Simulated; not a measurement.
```xyz
4
charge 0, multiplicity 1
O     1.5703   -0.4190    0.2798
Si    0.1643    0.0085   -0.0629
Cl   -1.4825   -0.3484    1.0446
H    -0.2521    0.7589   -1.2615
```

Work out the structure from the coordinates.

The molecule is ClHOSi. This geometry has Cs symmetry. All atoms lie on one plane. Coordination: 1 Si trigonal planar.

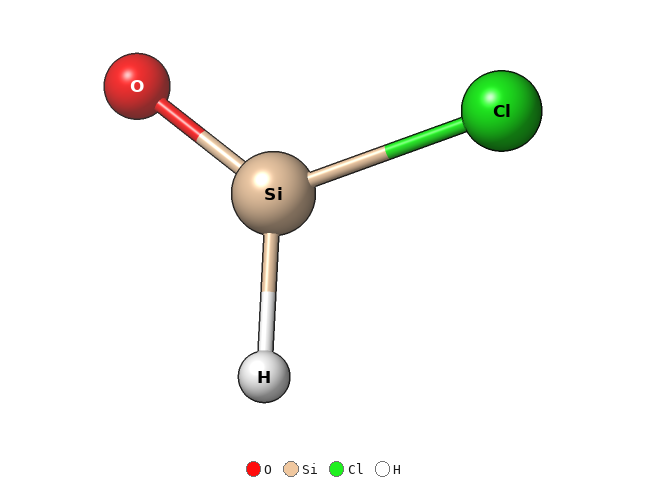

(Drawn from a calculation with the program.)

Run time: the B3LYP-D4/def2-TZVPP run behind this (4 atoms in its input) took 1.2 s (wall time) on 2 threads of Arm Neoverse V1. The host was shared, and the program was a development build.
